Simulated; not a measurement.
# Ca: what a guessed cell relaxes into, part 2 of 3

The task: take a trial cell of Ca to zero force and stress.

DFT PBE, scalar-relativistic, plane waves, PAW. Earlier steps stand in the parts before.

### Step 3. Rough relaxation on the coarse mesh

input.yaml, as its differences from that of step 2:

```diff
@@ -21 +21,6 @@
   eigenvalues: true
+relax:
+  adjacent_minimum: "off"
+  f_tol: 0.04
+  max_steps: 70
+  cell: { stress_tol: 0.4 }
```

Command:

```console
$ dft run input.yaml --threads 1 --pin off --max-ram 2560MiB --backend cpu --events-out ev --progress --plain --runs-dir out
```

What it wrote:

```text
Warning: RAYON_NUM_THREADS=1 ignored (pool sized by the plan → 1); use --threads N
Engine: dft, aarch64-unknown-linux-gnu
[... 3 set-up lines as earlier in the session ...]
  parameter kappa = 0.804
  parameter beta = 0.06672455060314922
  exchange = pbe_x(kappa = kappa, mu = beta*pi^2/3)
  correlation = pbe_c(beta = beta)
Crystal: 2 atoms, lattice volume = 87.418 Å³
Basis set: ecut = 420 eV, 1725 PW (Γ), exchange–correlation on 50×50×90 points (8 copies of the dense FFT grid, shifted against one another)
Bands: 14, of which v1, the nominal top of the filled ones, is band 10 counted from 1 (9 counted from 0)
[... 2 set-up lines as earlier in the session ...]
k-points: 39 of 144
Non-local potential: Ca, projectors of the file, l = 0: 3, l = 1: 2, l = 2: 2
PAW form: soft (Blöchl's): semilocal exchange-correlation on the pseudo side does not see the compensation charge
PAW one-centre angular grid: Ca, 110 points (default); XC on 64 Gauss nodes
Initial density: superposition of atomic densities (neutral atoms: chi_scale 0, normalization atom), corrected by the library's trained network
Initial wavefunctions: pseudopotential atomic-orbital guess
Functional: x = pbe(κ = 0.804, μ = 0.2195149727645171), c = pbe(β = 0.06672455060314922)
SCF iter   1: F=—  HF=-3632.579594 eV  |F-HF|=—  |Δ(HF+E_count)|=         —  Δρ=2.18e-3  dr2=6.43e-3  ethr=1.77e-3  ⟨swp⟩=6.5  Hψ=3381  notcnv=0
preconditioner: auto → Kerker (q_TF=auto, 2.134 Å⁻¹)  [metal: Δε(μ)=0.014 eV  Ē_g=2.327 eV  σ=0.100 eV  W_gap=0.08  n_scr=16 (ndim 8)  ℏωp=7.9 eV  f_vac=0.000  D(μ)=2.64/eV (n_scr^D=18)]
SCF iter   2: F=—  HF=-3632.580619 eV  |F-HF|=—  |Δ(HF+E_count)|=   1.03e-3  Δρ=1.52e-3  dr2=3.69e-3  ethr=3.21e-5  ⟨swp⟩=1.2  Hψ=868  notcnv=0
SCF iter   3: F=—  HF=-3632.580847 eV  |F-HF|=—  |Δ(HF+E_count)|=   2.28e-4  Δρ=4.01e-4  dr2=2.91e-4  ethr=1.85e-5  ⟨swp⟩=1.0  Hψ=546  notcnv=0
SCF iter   4: F=—  HF=-3632.580865 eV  |F-HF|=—  |Δ(HF+E_count)|=   1.87e-5  Δρ=1.26e-4  dr2=1.87e-5  ethr=1.46e-6  ⟨swp⟩=1.9  Hψ=640  notcnv=0
SCF iter   5: F=—  HF=-3632.580817 eV  |F-HF|=—  |Δ(HF+E_count)|=   4.81e-5  Δρ=2.75e-5  dr2=1.46e-6  ethr=9.36e-8  ⟨swp⟩=2.1  Hψ=642  notcnv=0
SCF iter   6: F=—  HF=-3632.580817 eV  |F-HF|=—  |Δ(HF+E_count)|=   7.67e-8  Δρ=9.99e-6  dr2=1.73e-7  ethr=7.28e-9  ⟨swp⟩=2.2  Hψ=720  notcnv=0
SCF iter   7: F=-3632.580817 eV  HF=-3632.580817 eV  |F-HF|=1.35e-9  |Δ(HF+E_count)|=   1.02e-8  Δρ=2.79e-6  dr2=1.35e-8  ethr=5.00e-10  ⟨swp⟩=4.9  Hψ=2372  notcnv=0
SCF 1 converged in 7 iterations: F = -3632.580817 eV  dr2 = 1.35e-8
relax step   1: F+E_penalty+E_count = -3632.58081730 eV  Δ(F+E_penalty+E_count) = +0.000e0 eV  max|allowed force component| = 1.184e0 eV/Å  Δτ_max = 0.0000 Å  P = +0.613 GPa  Ω = 87.418 Å³  (7 SCF iters, dr2 threshold 1.00e-7 eV, accepted)
Crystal: 2 atoms, lattice volume = 84.060 Å³
Basis set: ecut = 420 eV, 1643 PW (Γ), exchange–correlation on 50×50×90 points (8 copies of the dense FFT grid, shifted against one another)
Initial density: handed on by an earlier stage of this run
Initial wavefunctions: those handed on with the density
iter 1 solved again at ethr=2.27e-4 eV; its pass at ethr=3.10e-3 eV (dr2=4.53e-2 eV) is discarded
SCF iter   1: F=—  HF=-3632.915498 eV  |F-HF|=—  |Δ(HF+E_count)|=         —  Δρ=3.78e-3  dr2=4.53e-2  ethr=2.27e-4  ⟨swp⟩=1.0  Hψ=4343  notcnv=0
preconditioner: auto → Kerker (q_TF=auto, 2.148 Å⁻¹)  [metal: Δε(μ)=0.001 eV  Ē_g=2.400 eV  σ=0.100 eV  W_gap=0.00  n_scr=16 (ndim 8)  ℏωp=8.1 eV  f_vac=0.000  D(μ)=1.56/eV (n_scr^D=6)]
SCF iter   2: F=—  HF=-3632.909848 eV  |F-HF|=—  |Δ(HF+E_count)|=   5.65e-3  Δρ=2.40e-3  dr2=1.96e-2  ethr=2.27e-4  ⟨swp⟩=1.0  Hψ=547  notcnv=0
SCF iter   3: F=—  HF=-3632.905498 eV  |F-HF|=—  |Δ(HF+E_count)|=   4.35e-3  Δρ=3.37e-4  dr2=2.11e-4  ethr=9.80e-5  ⟨swp⟩=2.0  Hψ=608  notcnv=0
SCF iter   4: F=—  HF=-3632.905475 eV  |F-HF|=—  |Δ(HF+E_count)|=   2.35e-5  Δρ=1.33e-4  dr2=2.28e-5  ethr=1.06e-6  ⟨swp⟩=2.3  Hψ=699  notcnv=0
SCF iter   5: F=—  HF=-3632.905475 eV  |F-HF|=—  |Δ(HF+E_count)|=   4.35e-7  Δρ=2.64e-5  dr2=9.96e-7  ethr=1.14e-7  ⟨swp⟩=2.0  Hψ=616  notcnv=0
SCF iter   6: F=-3632.905474 eV  HF=-3632.905475 eV  |F-HF|=1.61e-8  |Δ(HF+E_count)|=   2.77e-8  Δρ=8.80e-6  dr2=1.10e-7  ethr=1.00e-9  ⟨swp⟩=6.0  Hψ=2716  notcnv=0
SCF 2 converged in 6 iterations: F = -3632.905474 eV  dr2 = 1.10e-7
relax step   2: F+E_penalty+E_count = -3632.90547449 eV  Δ(F+E_penalty+E_count) = -3.247e-1 eV  max|allowed force component| = 5.828e-1 eV/Å  Δτ_max = 0.0631 Å  P = +0.690 GPa  Ω = 84.060 Å³  energy of the carried Pulay correction = +1.238e-4 eV  (6 SCF iters, dr2 threshold 2.00e-7 eV, accepted)
Crystal: 2 atoms, lattice volume = 82.723 Å³
Basis set: ecut = 420 eV, 1629 PW (Γ), exchange–correlation on 50×50×90 points (8 copies of the dense FFT grid, shifted against one another)
iter 1 solved again at ethr=1.76e-4 eV; its pass at ethr=3.10e-3 eV (dr2=3.53e-2 eV) is discarded
SCF iter   1: F=—  HF=-3633.088598 eV  |F-HF|=—  |Δ(HF+E_count)|=         —  Δρ=3.04e-3  dr2=3.51e-2  ethr=1.76e-4  ⟨swp⟩=1.0  Hψ=4380  notcnv=0
preconditioner: auto → none  [insulator: Δε(μ)=0.118 eV  Ē_g=2.422 eV  σ=0.100 eV  W_gap=0.50  n_scr=16 (ndim 8)  ℏωp=8.2 eV  f_vac=0.000  D(μ)=1.87/eV (n_scr^D=8)  ε∞_Penn≈12.4]
SCF iter   2: F=—  HF=-3633.088490 eV  |F-HF|=—  |Δ(HF+E_count)|=   1.08e-4  Δρ=2.38e-3  dr2=3.37e-2  ethr=1.75e-4  ⟨swp⟩=2.1  Hψ=939  notcnv=0
SCF iter   3: F=—  HF=-3633.081602 eV  |F-HF|=—  |Δ(HF+E_count)|=   6.89e-3  Δρ=9.11e-4  dr2=6.52e-4  ethr=1.69e-4  ⟨swp⟩=2.1  Hψ=638  notcnv=0
SCF iter   4: F=—  HF=-3633.081584 eV  |F-HF|=—  |Δ(HF+E_count)|=   1.74e-5  Δρ=2.15e-4  dr2=1.60e-5  ethr=3.26e-6  ⟨swp⟩=2.4  Hψ=760  notcnv=0
SCF iter   5: F=—  HF=-3633.081577 eV  |F-HF|=—  |Δ(HF+E_count)|=   6.87e-6  Δρ=8.32e-5  dr2=2.68e-6  ethr=7.98e-8  ⟨swp⟩=2.5  Hψ=884  notcnv=0
SCF iter   6: F=—  HF=-3633.081581 eV  |F-HF|=—  |Δ(HF+E_count)|=   3.27e-6  Δρ=1.15e-5  dr2=2.95e-7  ethr=1.34e-8  ⟨swp⟩=2.0  Hψ=842  notcnv=0
SCF iter   7: F=-3633.081581 eV  HF=-3633.081581 eV  |F-HF|=1.28e-9  |Δ(HF+E_count)|=   5.78e-8  Δρ=1.86e-6  dr2=2.47e-9  ethr=1.00e-9  ⟨swp⟩=5.4  Hψ=2570  notcnv=0
SCF 3 converged in 7 iterations: F = -3633.081581 eV  dr2 = 2.47e-9
relax step   3: F+E_penalty+E_count = -3633.08158058 eV  Δ(F+E_penalty+E_count) = -1.761e-1 eV  max|allowed force component| = 1.491e-1 eV/Å  Δτ_max = 0.0547 Å  P = +0.700 GPa  Ω = 82.723 Å³  energy of the carried Pulay correction = +1.745e-4 eV  (7 SCF iters, dr2 threshold 2.00e-7 eV, accepted)
Crystal: 2 atoms, lattice volume = 82.305 Å³
Basis set: ecut = 420 eV, 1577 PW (Γ), exchange–correlation on 50×50×90 points (8 copies of the dense FFT grid, shifted against one another)
iter 1 solved again at ethr=1.77e-5 eV; its pass at ethr=3.10e-3 eV (dr2=3.53e-3 eV) is discarded
SCF iter   1: F=—  HF=-3633.186020 eV  |F-HF|=—  |Δ(HF+E_count)|=         —  Δρ=1.49e-3  dr2=3.55e-3  ethr=1.77e-5  ⟨swp⟩=1.9  Hψ=4526  notcnv=0
preconditioner: auto → Kerker (q_TF=auto, 2.155 Å⁻¹)  [metal: Δε(μ)=0.059 eV  Ē_g=2.461 eV  σ=0.100 eV  W_gap=0.32  n_scr=18 (ndim 8)  ℏωp=8.2 eV  f_vac=0.000  D(μ)=2.50/eV (n_scr^D=22)]
SCF iter   2: F=—  HF=-3633.186102 eV  |F-HF|=—  |Δ(HF+E_count)|=   8.20e-5  Δρ=1.00e-3  dr2=1.73e-3  ethr=1.77e-5  ⟨swp⟩=1.0  Hψ=546  notcnv=0
SCF iter   3: F=—  HF=-3633.186164 eV  |F-HF|=—  |Δ(HF+E_count)|=   6.27e-5  Δρ=2.02e-4  dr2=6.92e-5  ethr=8.67e-6  ⟨swp⟩=1.6  Hψ=573  notcnv=0
SCF iter   4: F=—  HF=-3633.186155 eV  |F-HF|=—  |Δ(HF+E_count)|=   9.04e-6  Δρ=4.59e-5  dr2=2.22e-6  ethr=3.46e-7  ⟨swp⟩=1.8  Hψ=618  notcnv=0
SCF iter   5: F=-3633.186155 eV  HF=-3633.186155 eV  |F-HF|=3.56e-8  |Δ(HF+E_count)|=   4.31e-8  Δρ=1.17e-5  dr2=1.38e-7  ethr=1.00e-9  ⟨swp⟩=6.5  Hψ=2869  notcnv=0
SCF 4 converged in 5 iterations: F = -3633.186155 eV  dr2 = 1.38e-7
relax step   4: F+E_penalty+E_count = -3633.18615516 eV  Δ(F+E_penalty+E_count) = -1.046e-1 eV  max|allowed force component| = 8.156e-2 eV/Å  Δτ_max = 0.0106 Å  P = +0.519 GPa  Ω = 82.305 Å³  energy of the carried Pulay correction = +1.905e-4 eV  (5 SCF iters, dr2 threshold 2.00e-7 eV, accepted)
Crystal: 2 atoms, lattice volume = 81.712 Å³
Basis set: ecut = 420 eV, 1591 PW (Γ), exchange–correlation on 50×50×90 points (8 copies of the dense FFT grid, shifted against one another)
iter 1 solved again at ethr=1.38e-5 eV; its pass at ethr=3.10e-3 eV (dr2=2.77e-3 eV) is discarded
SCF iter   1: F=—  HF=-3633.263627 eV  |F-HF|=—  |Δ(HF+E_count)|=         —  Δρ=1.31e-3  dr2=2.83e-3  ethr=1.38e-5  ⟨swp⟩=2.0  Hψ=4575  notcnv=0
preconditioner: auto → Kerker (q_TF=auto, 2.158 Å⁻¹)  [metal: Δε(μ)=0.024 eV  Ē_g=2.494 eV  σ=0.100 eV  W_gap=0.14  n_scr=18 (ndim 8)  ℏωp=8.2 eV  f_vac=0.000  D(μ)=1.92/eV (n_scr^D=10)]
SCF iter   2: F=—  HF=-3633.263755 eV  |F-HF|=—  |Δ(HF+E_count)|=   1.29e-4  Δρ=8.74e-4  dr2=1.32e-3  ethr=1.38e-5  ⟨swp⟩=1.0  Hψ=546  notcnv=0
SCF iter   3: F=—  HF=-3633.263851 eV  |F-HF|=—  |Δ(HF+E_count)|=   9.56e-5  Δρ=1.59e-4  dr2=4.09e-5  ethr=6.60e-6  ⟨swp⟩=1.9  Hψ=598  notcnv=0
SCF iter   4: F=—  HF=-3633.263848 eV  |F-HF|=—  |Δ(HF+E_count)|=   3.09e-6  Δρ=3.99e-5  dr2=1.98e-6  ethr=2.05e-7  ⟨swp⟩=2.0  Hψ=628  notcnv=0
SCF iter   5: F=-3633.263848 eV  HF=-3633.263848 eV  |F-HF|=2.53e-8  |Δ(HF+E_count)|=   3.04e-7  Δρ=9.50e-6  dr2=1.02e-7  ethr=1.00e-9  ⟨swp⟩=6.6  Hψ=2890  notcnv=0
SCF 5 converged in 5 iterations: F = -3633.263848 eV  dr2 = 1.02e-7
relax step   5: F+E_penalty+E_count = -3633.26384762 eV  Δ(F+E_penalty+E_count) = -7.769e-2 eV  max|allowed force component| = 1.687e-2 eV/Å  Δτ_max = 0.0117 Å  P = +0.461 GPa  Ω = 81.712 Å³  energy of the carried Pulay correction = +2.133e-4 eV  (5 SCF iters, dr2 threshold 2.00e-7 eV, accepted)
Crystal: 2 atoms, lattice volume = 82.769 Å³
Basis set: ecut = 420 eV, 1607 PW (Γ), exchange–correlation on 50×50×90 points (8 copies of the dense FFT grid, shifted against one another)
iter 1 solved again at ethr=3.21e-6 eV; its pass at ethr=3.10e-3 eV (dr2=6.42e-4 eV) is discarded
SCF iter   1: F=—  HF=-3633.285521 eV  |F-HF|=—  |Δ(HF+E_count)|=         —  Δρ=8.21e-4  dr2=6.44e-4  ethr=3.21e-6  ⟨swp⟩=2.2  Hψ=4515  notcnv=0
preconditioner: auto → Kerker (q_TF=auto, 2.153 Å⁻¹)  [metal: Δε(μ)=0.017 eV  Ē_g=2.495 eV  σ=0.100 eV  W_gap=0.10  n_scr=18 (ndim 8)  ℏωp=8.2 eV  f_vac=0.000  D(μ)=1.92/eV (n_scr^D=10)]
SCF iter   2: F=—  HF=-3633.285659 eV  |F-HF|=—  |Δ(HF+E_count)|=   1.38e-4  Δρ=5.56e-4  dr2=3.32e-4  ethr=3.21e-6  ⟨swp⟩=1.0  Hψ=546  notcnv=0
SCF iter   3: F=—  HF=-3633.285766 eV  |F-HF|=—  |Δ(HF+E_count)|=   1.07e-4  Δρ=1.02e-4  dr2=1.81e-5  ethr=1.66e-6  ⟨swp⟩=1.9  Hψ=606  notcnv=0
SCF iter   4: F=—  HF=-3633.285769 eV  |F-HF|=—  |Δ(HF+E_count)|=   2.70e-6  Δρ=3.11e-5  dr2=7.82e-7  ethr=9.07e-8  ⟨swp⟩=1.9  Hψ=667  notcnv=0
SCF iter   5: F=-3633.285769 eV  HF=-3633.285769 eV  |F-HF|=6.92e-9  |Δ(HF+E_count)|=   9.25e-9  Δρ=6.03e-6  dr2=1.99e-8  ethr=1.00e-9  ⟨swp⟩=5.8  Hψ=2685  notcnv=0
SCF 6 converged in 5 iterations: F = -3633.285769 eV  dr2 = 1.99e-8
relax step   6: F+E_penalty+E_count = -3633.28576852 eV  Δ(F+E_penalty+E_count) = -2.192e-2 eV  max|allowed force component| = 2.774e-3 eV/Å  Δτ_max = 0.0029 Å  P = +0.279 GPa  Ω = 82.769 Å³  energy of the carried Pulay correction = +1.728e-4 eV  (5 SCF iters, dr2 threshold 2.00e-7 eV, accepted)
Crystal: 2 atoms, lattice volume = 85.408 Å³
Basis set: ecut = 420 eV, 1651 PW (Γ), exchange–correlation on 50×50×90 points (8 copies of the dense FFT grid, shifted against one another)
iter 1 solved again at ethr=1.34e-5 eV; its pass at ethr=3.10e-3 eV (dr2=2.67e-3 eV) is discarded
SCF iter   1: F=—  HF=-3633.285993 eV  |F-HF|=—  |Δ(HF+E_count)|=         —  Δρ=1.01e-3  dr2=2.82e-3  ethr=1.34e-5  ⟨swp⟩=2.5  Hψ=4558  notcnv=0
preconditioner: auto → Kerker (q_TF=auto, 2.142 Å⁻¹)  [metal: Δε(μ)=0.088 eV  Ē_g=2.491 eV  σ=0.100 eV  W_gap=0.40  n_scr=22 (ndim 8)  ℏωp=8.0 eV  f_vac=0.000  D(μ)=1.97/eV (n_scr^D=10)]
SCF iter   2: F=—  HF=-3633.285820 eV  |F-HF|=—  |Δ(HF+E_count)|=   1.73e-4  Δρ=6.44e-4  dr2=1.27e-3  ethr=1.34e-5  ⟨swp⟩=1.1  Hψ=549  notcnv=0
SCF iter   3: F=—  HF=-3633.285661 eV  |F-HF|=—  |Δ(HF+E_count)|=   1.59e-4  Δρ=1.20e-4  dr2=2.90e-5  ethr=6.34e-6  ⟨swp⟩=1.9  Hψ=610  notcnv=0
SCF iter   4: F=—  HF=-3633.285650 eV  |F-HF|=—  |Δ(HF+E_count)|=   1.18e-5  Δρ=4.17e-5  dr2=2.02e-6  ethr=1.45e-7  ⟨swp⟩=2.6  Hψ=874  notcnv=0
SCF iter   5: F=-3633.285650 eV  HF=-3633.285650 eV  |F-HF|=1.61e-8  |Δ(HF+E_count)|=   1.15e-7  Δρ=9.21e-6  dr2=8.81e-8  ethr=1.00e-9  ⟨swp⟩=6.7  Hψ=2747  notcnv=0
SCF 7 converged in 5 iterations: F = -3633.285650 eV  dr2 = 8.81e-8
relax step   7: F+E_penalty+E_count = -3633.28564950 eV  Δ(F+E_penalty+E_count) = +1.190e-4 eV  max|allowed force component| = 1.074e-1 eV/Å  Δτ_max = 0.0201 Å  P = -0.202 GPa  Ω = 85.408 Å³  energy of the carried Pulay correction = +7.354e-5 eV  (5 SCF iters, dr2 threshold 2.00e-7 eV, rejected (line search))
Crystal: 2 atoms, lattice volume = 83.892 Å³
iter 1 solved again at ethr=1.23e-5 eV; its pass at ethr=3.10e-3 eV (dr2=2.46e-3 eV) is discarded
SCF iter   1: F=—  HF=-3633.290432 eV  |F-HF|=—  |Δ(HF+E_count)|=         —  Δρ=8.37e-4  dr2=2.53e-3  ethr=1.23e-5  ⟨swp⟩=1.9  Hψ=4233  notcnv=0
preconditioner: auto → Kerker (q_TF=auto, 2.148 Å⁻¹)  [metal: Δε(μ)=0.003 eV  Ē_g=2.494 eV  σ=0.100 eV  W_gap=0.02  n_scr=22 (ndim 8)  ℏωp=8.1 eV  f_vac=0.000  D(μ)=1.78/eV (n_scr^D=10)]
SCF iter   2: F=—  HF=-3633.290194 eV  |F-HF|=—  |Δ(HF+E_count)|=   2.38e-4  Δρ=5.28e-4  dr2=1.18e-3  ethr=1.23e-5  ⟨swp⟩=1.1  Hψ=549  notcnv=0
SCF iter   3: F=—  HF=-3633.289971 eV  |F-HF|=—  |Δ(HF+E_count)|=   2.23e-4  Δρ=9.06e-5  dr2=1.16e-5  ethr=5.90e-6  ⟨swp⟩=1.9  Hψ=616  notcnv=0
SCF iter   4: F=—  HF=-3633.289975 eV  |F-HF|=—  |Δ(HF+E_count)|=   4.35e-6  Δρ=2.07e-5  dr2=5.10e-7  ethr=5.78e-8  ⟨swp⟩=2.0  Hψ=635  notcnv=0
SCF iter   5: F=—  HF=-3633.289975 eV  |F-HF|=—  |Δ(HF+E_count)|=   7.95e-7  Δρ=4.55e-6  dr2=1.85e-8  ethr=2.55e-9  ⟨swp⟩=2.3  Hψ=859  notcnv=0
SCF iter   6: F=-3633.289975 eV  HF=-3633.289975 eV  |F-HF|=9.37e-11  |Δ(HF+E_count)|=   7.69e-9  Δρ=1.19e-6  dr2=1.11e-9  ethr=6.40e-12  ⟨swp⟩=5.8  Hψ=2617  notcnv=0
SCF 8 converged in 6 iterations: F = -3633.289975 eV  dr2 = 1.11e-9
relax step   8: F+E_penalty+E_count = -3633.28997457 eV  Δ(F+E_penalty+E_count) = -4.206e-3 eV  max|allowed force component| = 2.099e-3 eV/Å  Δτ_max = 0.0001 Å  P = +0.077 GPa  Ω = 83.892 Å³  energy of the carried Pulay correction = +1.302e-4 eV  (6 SCF iters, accepted)
Basis set: ecut = 420 eV, 1643 PW (Γ), exchange–correlation on 50×50×96 points (8 copies of the dense FFT grid, shifted against one another)
Initial wavefunctions: pseudopotential atomic-orbital guess (no wavefunctions were taken with the density)
iter 1 solved again at ethr=7.27e-8 eV; its pass at ethr=3.10e-3 eV (dr2=1.45e-5 eV) is discarded
SCF iter   1: F=—  HF=-3633.290564 eV  |F-HF|=—  |Δ(HF+E_count)|=         —  Δρ=9.87e-5  dr2=7.55e-7  ethr=7.27e-8  ⟨swp⟩=4.0  Hψ=4976  notcnv=0
preconditioner: auto → Kerker (q_TF=auto, 2.148 Å⁻¹)  [metal: Δε(μ)=0.003 eV  Ē_g=2.496 eV  σ=0.100 eV  W_gap=0.02  n_scr=22 (ndim 8)  ℏωp=8.1 eV  f_vac=0.000  D(μ)=1.74/eV (n_scr^D=4)]
SCF iter   2: F=—  HF=-3633.290557 eV  |F-HF|=—  |Δ(HF+E_count)|=   7.81e-6  Δρ=5.14e-5  dr2=2.05e-7  ethr=3.77e-9  ⟨swp⟩=1.7  Hψ=787  notcnv=0
SCF iter   3: F=-3633.290558 eV  HF=-3633.290558 eV  |F-HF|=1.25e-10  |Δ(HF+E_count)|=   1.10e-6  Δρ=1.72e-6  dr2=1.23e-9  ethr=6.40e-12  ⟨swp⟩=3.7  Hψ=2771  notcnv=0
SCF 9 converged in 3 iterations: F = -3633.290558 eV  dr2 = 1.23e-9
relax step   9: F+E_penalty+E_count = -3633.29055766 eV  Δ(F+E_penalty+E_count) = -5.831e-4 eV  max|allowed force component| = 2.099e-3 eV/Å  Δτ_max = 0.0000 Å  P = +0.090 GPa  Ω = 83.892 Å³  stress off target by 2.23e-1 GPa  SCF on the basis re-selected at this cell (its energy is not comparable with the rows above)  (3 SCF iters)
basis re-selected at this cell: Δ(F+E_penalty+E_count) = -5.831e-4 eV, ΔP = +0.013 GPa vs the last step (what re-selecting the basis moved, of the pressure what is left beyond the Pulay correction that the steps carried, after the strain that the cell walked since its last selection, with what the two solves' SCF thresholds leave and, on support functions, any second-order correction that the steps lacked; it is no measure of the basis error at this ecutwfc). The dense FFT grid was sized anew with the basis: this SCF ran on 25×25×48 points, the steps before it on 25×25×45, so part of this shift can come from that change (see relax.cell in the input reference). This SCF's stress stands 2.23e-1 GPa from its target on what of the cell is left free (relax.cell.stress_tol is 4.00e-1 GPa) and its largest allowed force component is 2.10e-3 eV/Å (relax.f_tol is 4.00e-2 eV/Å): within both
SCF converged after 3 iterations
Free energy (F): -3633.290558 eV
Harris-Foulkes:  -3633.290558 eV  (|F-HF|=1.25e-10)
Internal energy: -3633.281844 eV  (E = F + TS)
E sigma→0 (E₀):  -3633.286201 eV
Entropy (-TS):   -0.008714 eV (-4.357 meV/atom)
Fermi energy:    4.884465 eV
--- Per-component energies (eV) ---
  E_band       = -351.811825
  E_kinetic    = 551.674923
  E_local      = -1713.776085  (includes V_loc(G=0)·N_el)
  E_nonlocal   = 127.475572
  E_hartree    = 575.365965
  E_xc         = -271.912744
  E_vxc        = -338.938085  (∫ρ·V_xc dr)
  E_paw        = -1716.538196  (= ΣΔE_a)
  E_vpaw       = -128.980344  (= ΣTr[D̂ρ^β])
  E_aug_tail   = -0.000012  (compensation charges beyond the density's cutoff)
  E_ewald      = -1185.571267
  E_smearing   = -0.008714  (= −TS)
  E_closure    = -0.000000  (closes the sum)
  Σ components = -3633.290558   (vs F -3633.290558, Δ=0.00e0)
--- Forces (eV/Å), atoms counted from 1 ---
  atom   1  Ca    -0.00000000     0.00000000    -0.00209949
  atom   2  Ca     0.00000000    -0.00000000     0.00209949
  max |Σ_I F_I| component: 0.00e0 eV/Å
--- Stress (GPa, compression-positive) ---
        0.010406      -0.000000       0.000000
       -0.000000       0.223341      -0.000000
        0.000000      -0.000000       0.036755
  P = ⅓ Tr σ = 0.0902 GPa (0.902 kbar)
--- Band table (eV; the first three rows and the last of 39) ---
  k-point 0: bands = ["-37.1786", "-37.1580", "-18.2846", "-18.0873", "-18.0863", "-18.0671", "-18.0662", "-18.0544", "0.9894", "3.6708", "4.4226", "5.8679", "7.2012", "7.2545"]
  k-point 1: bands = ["-37.1756", "-37.1611", "-18.2516", "-18.0888", "-18.0844", "-18.0834", "-18.0701", "-18.0691", "1.2115", "2.7997", "5.2505", "5.9229", "7.2543", "7.3070"]
  k-point 2: bands = ["-37.1684", "-37.1683", "-18.1711", "-18.1706", "-18.0772", "-18.0772", "-18.0763", "-18.0762", "1.8454", "1.8465", "5.8706", "5.8707", "7.3877", "7.3883"]
  k-point 38: bands = ["-37.1517", "-37.1516", "-18.2418", "-18.2417", "-18.1475", "-18.1470", "-18.1173", "-18.1173", "4.7444", "4.7455", "4.7671", "4.7684", "6.8171", "6.8180"]
--- Relaxed structure (8 steps of the walk, 7 accepted, 1 SCFs on fresh bases) ---
  F+E_penalty+E_count = -3633.29055766 eV   max|allowed force component| = 2.099e-3 eV/Å   (the final SCF, on the basis selected at the relaxed cell)
  cell:  # Å, volume = 83.8915 Å³
    - [1.8729697372963947, -3.2247287100726103, 1.6841590287061784e-17]
    - [1.8729697372963947, 3.2247287100726103, 1.6841590287061778e-17]
    - [4.470193447552124e-17, -4.4163928324075334e-33, 6.944872359102372]
  atoms:
    - { symbol: Ca, position: [1.6566375728342165e-18, 1.6566375728342196e-18, 0.7500615390586705] }
    - { symbol: Ca, position: [-1.6566375728342155e-18, -1.6566375728342186e-18, 0.24993846094132974] }
```

It took 43 s on 1 thread of Arm Neoverse N1, shared host; peak memory 0.33 GiB.

Step by step:

```csv
step,E - E(step 1) (eV/cell),largest force component (eV/Å),pressure (GPa),volume (Å³)
1,0.0000,1.1843,0.61,87.42
2,-0.3247,0.5827,0.69,84.06
3,-0.5008,0.1491,0.70,82.72
4,-0.6053,0.0816,0.52,82.31
5,-0.6830,0.0169,0.46,81.71
6,-0.7050,0.0028,0.28,82.77
7,-0.7048,0.1074,-0.20,85.41
8,-0.7092,0.0021,0.08,83.89
9,-0.7097,0.0021,0.09,83.89
```

Step 1 is the start. Step 9 repeats the geometry before it on a plane-wave basis chosen anew for that cell, so its energy need not be comparable with the rows above. Step 7 was tried and not accepted.

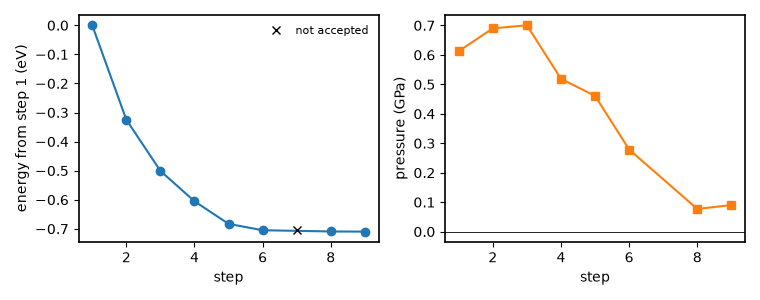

Energy and pressure along the relaxation.

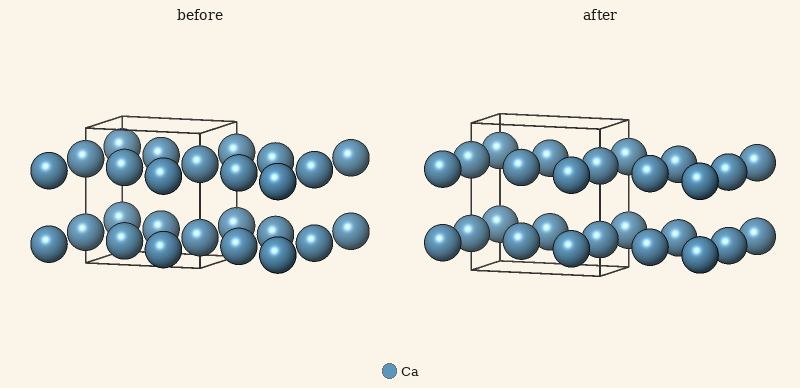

The structure before (left) and after (right) the relaxation, drawn at the same scale.

Lengths and angles in the start's conventional setting:

|  | before | after | change |
| --- | --- | --- | --- |
| a (Å) | 4.793 | 3.746 | -21.8 % |
| b (Å) | 5.735 | 6.449 | +12.5 % |
| c (Å) | 6.361 | 6.945 | +9.2 % |
| volume (Å³/atom) | 43.71 | 41.95 | -4.0 % |
| shortest distance (Å) | 2.894 | 3.472 | +20.0 % |
| space group (0.01 Å) | Cmmm | Cmmm | same |

The run keeps the 8 symmetry operations of the start, so it could not have lowered the symmetry.

(Part 2 of 3 ends here.)
